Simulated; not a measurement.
A series of calculations on CH6F2Si2 and related structures

**1. Relaxation**

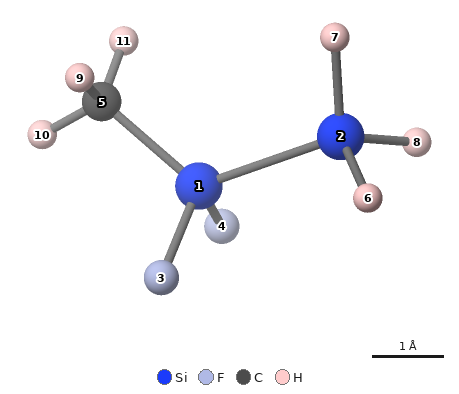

This is the input geometry for a relaxation of CH6F2Si2. Style: ball-and-stick. Shown from a free direction.



Theory: RKS PBE0-D4/def2-TZVP.

The input:
```yaml
crystal:
  periodic: [false, false, false]
  atoms:
    - {symbol: Si, position_ang: [-0.205033, 1.252726, -0.472225]}
    - {symbol: Si, position_ang: [1.786340, 0.102052, -0.922056]}
    - {symbol: F, position_ang: [-1.461971, 0.312390, -0.862622]}
    - {symbol: F, position_ang: [-0.316855, 2.458492, -1.523197]}
    - {symbol: C, position_ang: [-0.481866, 1.946566, 1.212809]}
    - {symbol: H, position_ang: [1.506039, -1.252641, -1.466194]}
    - {symbol: H, position_ang: [2.632912, -0.002878, 0.294159]}
    - {symbol: H, position_ang: [2.566643, 0.848078, -1.951027]}
    - {symbol: H, position_ang: [-0.506478, 1.138990, 1.945048]}
    - {symbol: H, position_ang: [-1.428085, 2.493282, 1.242005]}
    - {symbol: H, position_ang: [0.321330, 2.639503, 1.475647]}
basis:
  gaussian: {orbitals: def2-TZVP}
hamiltonian: {xc: pbe0, dispersion: d4}
relax: {f_tol: 0.005, max_steps: 200}
```

Run as
```bash
dft run in.yaml --threads 4 --pin off --events-out ev --progress --plain --max-ram 46080MiB --backend cuda --devices 0, --max-vram 37GiB
```

Question: Where does the relaxation end?

Answer: The energy falls by 5.49 kJ/mol in 19 accepted moves (20 points after the start). The largest force component goes from 0.82 to 0.0034 eV/Å. The line search rejected the trial step at point 5 of the run, counted from 0. The forces were under the threshold at step 17 (counted from 0), but the run went on from there. The atom that moves furthest after the best rigid fit is H8 (1.04 Å). By element the largest moves are H 1.04 Å, F 0.54 Å, C 0.20 Å, Si 0.15 Å. Among the contacts that change: Si1–F3 1.618 → 1.598 Å, Si1–F4 1.603 → 1.598 Å. Bond angles that change, for instance: F3–Si1–F4 103.0° → 106.0°, Si2–Si1–C5 119.2° → 116.2°. Among other motions, groups turn about Si1–Si2 by about 55°. The run took about 15 s of wall time on a shared GPU.

Final geometry:

```xyz
11

Si   -0.2913    1.1265   -0.4527
Si    1.7637    0.0961   -0.9132
F    -1.4258    0.0016   -0.4277
F    -0.6561    2.0936   -1.6713
C    -0.3860    2.0946    1.1172
H     1.7016   -0.6409   -2.2019
H     2.0993   -0.8541    0.1813
H     2.8305    1.1303   -0.9886
H    -0.1923    1.4524    1.9798
H    -1.3804    2.5341    1.2309
H     0.3499    2.9023    1.1186
```

The end point in the same view:

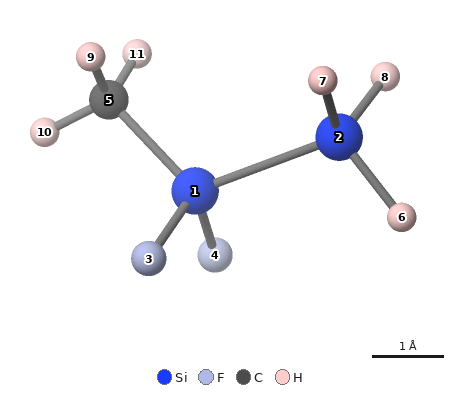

**2. Relaxation**

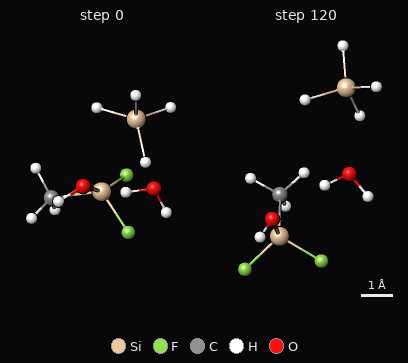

The structure of CH10F2O2Si2 (started from a transition state, displaced along its imaginary mode) before (left) and after (right) a relaxation, at one scale.

Style: ball-and-stick. Shown from a free direction.

Method: RKS PBE0-D4/def2-TZVP. Set-up: force threshold 0.005 eV/Å; at most 200 steps.

Q: Summarise the run.

A: An F atom moves most after the best rigid fit: 3.25 Å. By element the largest moves are F 3.25 Å, H 2.36 Å, Si 1.71 Å, O 1.20 Å, C 0.81 Å. Some distances before and after: H–Si 2.103 → 4.804 Å, Si–Si 2.668 → 5.317 Å, H–Si 1.613 → 1.484 Å, O–Si 1.712 → 1.634 Å. Among the angles between lasting bonds that change: F–Si–O 153.2° → 108.7°, H–Si–H 94.7° → 110.9°, H–Si–H 125.6° → 110.3°. Among other motions, groups turn about O–Si by about 120°. The energy falls by 230.3 kJ/mol in 105 accepted moves (120 points after the start). Largest force component: 3.1 eV/Å at the start, 0.0044 eV/Å at the end. The line search rejected the trial steps at points 10, 13, 19, 24, 36, 52, 58, 62 and more of the run, counted from 0.

**3. Reaction**

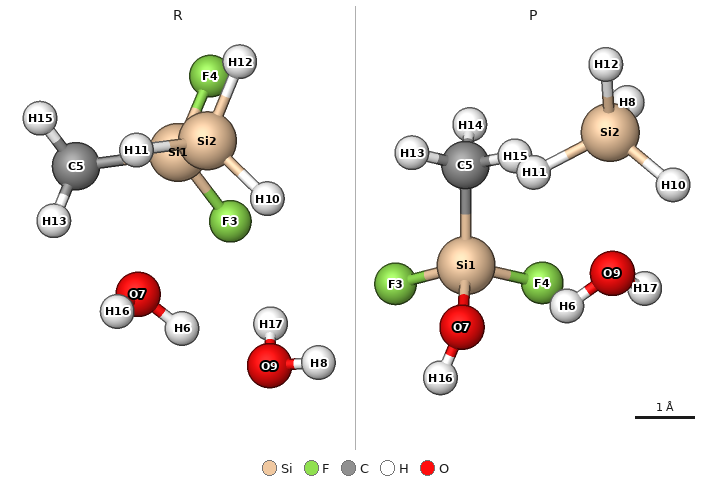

Reactant (R) and product (P) of one elementary step of CH₁₀F₂O₂Si₂. The picture is a ball-and-stick view, seen at a tilt.

Stationary points at PBE0-D4/def2-TZVP, single-point energies with CCSD(T)/CBS (def2-TZVPP where no basis is named). The energies are electronic, without zero-point or thermal terms, and both ends are the minima reached downhill from the saddle, with any fragments still in contact. CCSD(T)/CBS stands for a frozen-core estimate: MP2 correlation extrapolated from def2-TZVPP and def2-QZVPP, CCSD(T) minus MP2 from the smaller set.

R:
```xyz
17

Si   -0.1277    1.2639   -0.4696
Si    1.8206    0.0210   -0.8583
F    -1.4139    0.3878   -0.9108
F    -0.1443    2.4799   -1.5147
C    -0.4301    1.9604    1.2100
H    -0.5411   -1.8375    0.6713
O     0.0448   -1.2357    1.1680
H    -1.4679   -2.9132   -1.3106
O    -1.7651   -2.4168   -0.5448
H     1.4948   -1.3154   -1.4222
H     2.6177   -0.1319    0.3859
H     2.6716    0.7344   -1.8537
H    -0.5193    1.1507    1.9347
H    -1.3493    2.5521    1.2102
H     0.3958    2.6122    1.5059
H     0.6492   -1.7896    1.6650
H    -1.9356   -1.5224   -0.8664
```

P:
```xyz
17

Si   -1.7580    0.6638    1.2492
Si    2.5307   -0.6317   -1.6142
F    -2.5687    1.3623    2.4241
F    -2.8209    0.4413    0.0877
C    -0.3552    1.6760    0.6670
H    -0.5411   -1.6339    0.0427
O    -1.2555   -0.7963    1.7850
H     1.6111    0.3952   -2.1642
O    -0.3129   -1.5050   -0.8857
H     2.2965   -1.9472   -2.2531
H     2.3814   -0.7199   -0.1405
H     3.9263   -0.2023   -1.9106
H     0.3513    1.8608    1.4783
H    -0.7073    2.6363    0.2853
H     0.1648    1.1488   -0.1355
H    -1.7909   -1.2518    2.4374
H    -1.1516   -1.4967   -1.3528
```

### What is the transition state like, and how high is the barrier?

Counted by bonded pieces, R holds CH₆F₂Si₂ + H₂O + H₂O and P holds CH₄F₂OSi + H₂O + SiH₄. From R over the saddle to P, bonds form: Si1–O7 (2.99 → 1.78 → 1.63 Å), Si2–H8 (4.43 → 1.91 → 1.48 Å), H6–O9 (1.82 → 1.04 → 0.96 Å). Bonds break: Si1–Si2 (2.34 → 2.57 → 5.32 Å), H6–O7 (0.98 → 1.49 → 2.06 Å), H8–O9 (0.96 → 1.20 → 2.99 Å). The saddle has one imaginary mode, 964i cm⁻¹. With CCSD(T)/CBS the barrier is 198.2 kJ/mol from R and 304.1 kJ/mol from P, and P lies 105.8 kJ/mol below R.

Saddle geometry:

```xyz
17

Si   -0.4291    0.5842    0.0554
Si    1.5842   -0.3854   -1.2104
F    -1.9487    0.2826   -0.4369
F    -0.0752    1.6700   -1.1357
C    -0.3026    1.7921    1.4696
H    -0.7835   -1.9327    0.1070
O    -0.3229   -0.8816    1.0619
H    -0.0869   -1.2976   -1.1267
O    -0.8250   -2.2131   -0.8929
H     2.2330   -1.7187   -1.0344
H     2.3060    0.5345   -0.2805
H     1.7775    0.0845   -2.6030
H    -0.8772    1.4834    2.3470
H    -0.6464    2.7782    1.1553
H     0.7423    1.8902    1.7778
H    -0.6545   -0.7558    1.9551
H    -1.6911   -1.9152   -1.2084
```

The saddle point in the same view, with dashed sticks for the bonds that form or break:

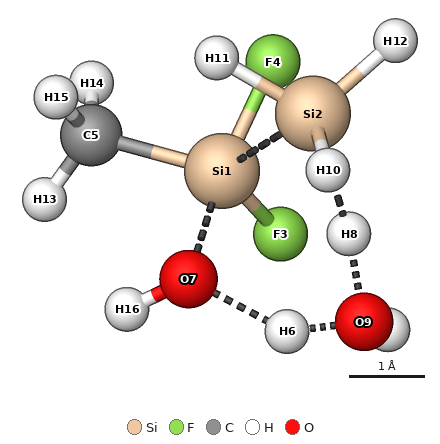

Hardware for the timed run behind this: one NVIDIA H100 GPU, with 4 threads of AMD EPYC 7R13. The host and GPU were shared with other jobs. The program was a development build.
